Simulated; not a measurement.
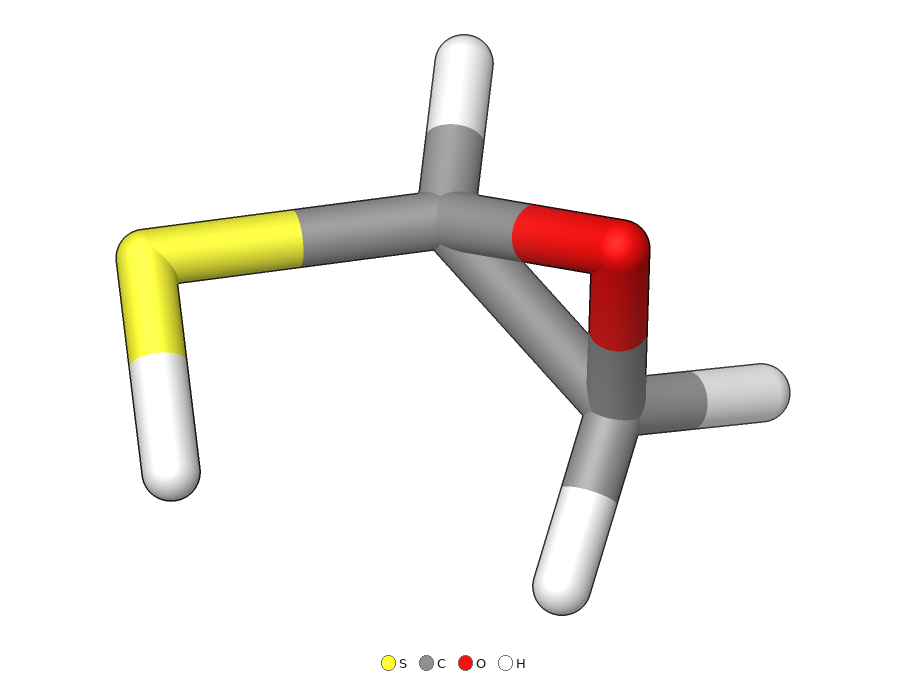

The picture shows the input geometry.

Input file:

```yaml
crystal:
  periodic: [false, false, false]
  atoms:
    - {symbol: S, position_ang: [-1.681301, 0.532426, -0.788085]}
    - {symbol: C, position_ang: [0.023174, 0.602563, -0.280726]}
    - {symbol: C, position_ang: [0.766006, -0.514343, 0.283575]}
    - {symbol: O, position_ang: [0.345501, 0.583370, 1.089116]}
    - {symbol: H, position_ang: [-1.999585, -0.563886, -0.081369]}
    - {symbol: H, position_ang: [0.551979, 1.348723, -0.870388]}
    - {symbol: H, position_ang: [1.838734, -0.593802, 0.124585]}
    - {symbol: H, position_ang: [0.247692, -1.452253, 0.467491]}
basis:
  gaussian: {orbitals: "6-31G*"}
hamiltonian: {xc: {name: BLYP}, dispersion: d3bjatm}
md: {timestep: 2 fs, n_steps: 20, ensemble: nvt_langevin, temperature: 1500, initial_velocities: maxwell_boltzmann, friction: 0.01, seed: 771}
```

It was started with:

```sh
dft run in.yaml --threads 2 --pin off --events-out ev --progress --plain --max-ram 4352MiB
```

What the program printed (its end):

```
mean field -15017.25748800 eV, -551.8740336215 hartree, gradient 1.3e-5 eV, S^2 0.000000; 1 other end points of the search recorded, 0 dependent functions left out
the calculation of the forces begins
reference -15017.25774290 eV, -551.8740429885 hartree; 20, 20 occupied and 52, 52 virtual orbitals, 855 factors
md step    20: t =    40.00 fs  T =   969.5 K  F+E_penalty+E_count = -15017.57065420 eV  E_kin = 1.002527 eV  (50 SCF iters, 5 dispersion substeps)
Total energy: -15017.57090909 eV, -551.8855516340 hartree
Atom 0 at    -1.577736     0.725685    -0.828037 Å, force    -0.724959     0.469723     0.657618 eV/Å
Atom 1 at     0.134357     0.440093    -0.533715 Å, force     1.326909    -0.875005     2.390679 eV/Å
Atom 2 at     0.676485    -0.569785     0.503597 Å, force    -3.933796     2.232307    -1.044493 eV/Å
Atom 3 at     0.391757     0.832182     0.870683 Å, force    -0.152179    -0.071778    -0.831393 eV/Å
Atom 4 at    -1.603083     0.038022    -1.944508 Å, force    -0.303724    -0.701141    -1.389680 eV/Å
Atom 5 at     0.885605     0.667540    -1.288758 Å, force    -0.005471     0.780789    -0.264820 eV/Å
Atom 6 at     1.688644    -0.554543     0.457091 Å, force     3.402898    -1.596991     0.014055 eV/Å
Atom 7 at    -0.031714    -1.334277     0.824640 Å, force     0.390322    -0.237905     0.468033 eV/Å
Dipole moment:     0.200754    -0.411677    -0.362377 e Å
```

The calculation finished and met its thresholds.

Run time: the calculation behind this (8 atoms in its input) took 23 s (wall time) on 2 threads of Arm Neoverse V1. The host was shared, and the program was a development build.
